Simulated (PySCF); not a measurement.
## Electronic structure of C₆H₈Se in real space

| atom | x (Å) | y (Å) | z (Å) |
| --- | --- | --- | --- |
| C | 2.2821 | 0.9281 | 0.2822 |
| Se | 1.7315 | -0.5173 | -0.9136 |
| C | -0.2671 | -0.2136 | -1.0228 |
| C | -0.9408 | -1.4786 | -0.6192 |
| C | -1.6634 | -1.2552 | 0.4867 |
| C | -1.5500 | 0.1418 | 0.8526 |
| C | -0.7458 | 0.7666 | -0.0202 |
| H | 3.3538 | 0.8081 | 0.4212 |
| H | 1.7670 | 0.8282 | 1.2333 |
| H | 2.0740 | 1.8909 | -0.1764 |
| H | -0.4405 | 0.0824 | -2.0591 |
| H | -0.8093 | -2.4040 | -1.1495 |
| H | -2.2489 | -1.9731 | 1.0321 |
| H | -2.0559 | 0.5865 | 1.6912 |
| H | -0.4866 | 1.8092 | -0.0385 |

Geometry: GFN2-xTB; a saddle point, not a minimum.

Computed with PBE0/pcSseg-1, SCF density, in a tetrahydrofuran solvent model, non-relativistic (PySCF 2.14.0).

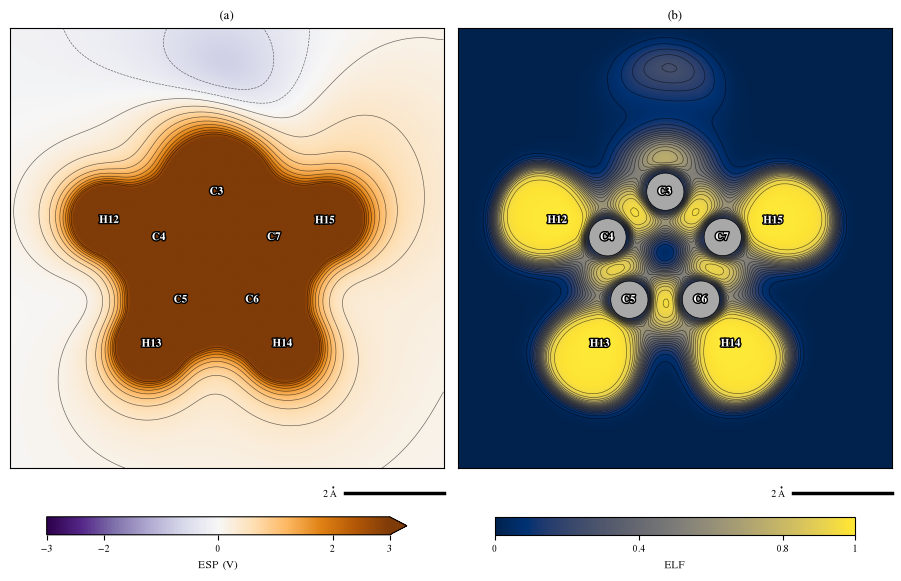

Figure 1. (a) electrostatic potential; (b) electron localisation function on the plane of atoms C4, C3 and C7. Grey discs cover the atomic cores in the ELF map.

### What does the map show?

- The plane passes through C and H nuclei.
- C–C (1.34 Å): the ELF peaks at about 0.90 between the atoms (a multiple bond).
- C–H (1.07 Å): the ELF climbs to about 1 towards the hydrogen, as it does in any bond to H: an ordinary covalent bond to hydrogen.
- C–C (1.45 Å): the ELF peaks at about 0.95 between the atoms: localised, covalent bonding.
- C–C (1.49 Å): the ELF peaks at about 0.95 between the atoms: localised, covalent bonding.
- Outside the dense part of the molecule the potential is most negative (−0.7 V) near Se2, which lies off the plane.

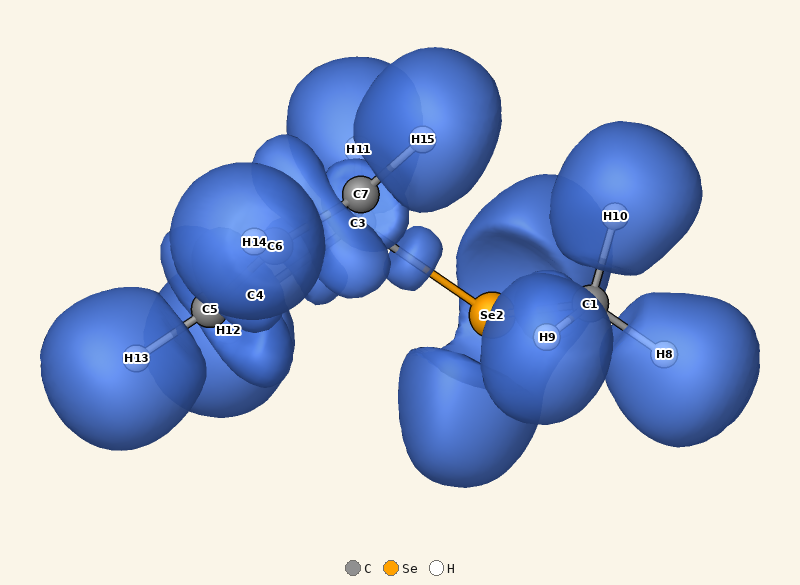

Figure 2. Isosurface of the electron localisation function at 0.75 (blue), seen from one side. Only the valence region is drawn (cores and ρ < 0.01 e/Å³ removed).

### Where are the electrons localised?

The surface consists of five regions between bonded C–C atoms (shared pairs), two regions between bonded C–Se atoms (shared pairs), eight regions around hydrogen nuclei and one region wrapped around Se (its valence shell).


 C–Se (1.96 Å): the ELF peaks at about 0.90 between the atoms (a shared electron pair).

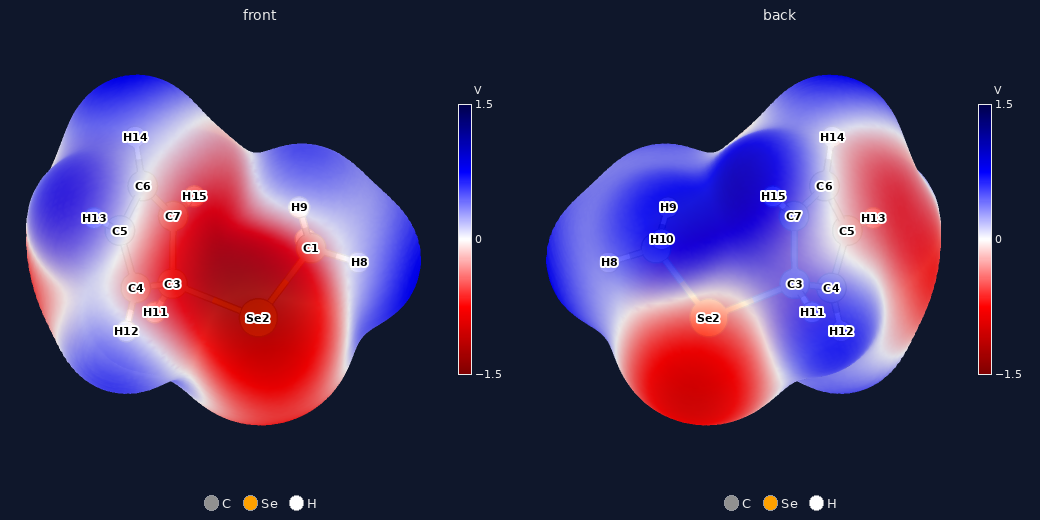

Figure 3. The electrostatic potential painted on the density surface at 0.001 e/bohr³, seen from the front and from behind; the colour scale runs from red (negative) to blue (positive).

### Where is the surface potential most negative and most positive?

The most negative region (about −1.2 V) lies over Se2 and C4, the most positive (about +0.9 V) over H15.

Cost: the PBE0/pcSseg-1 NMR shielding run behind this (15 atoms in its input) needed 18 s (wall time) on one thread of AMD EPYC 9R45, with a peak memory of 1 GiB. The host was shared with other jobs.
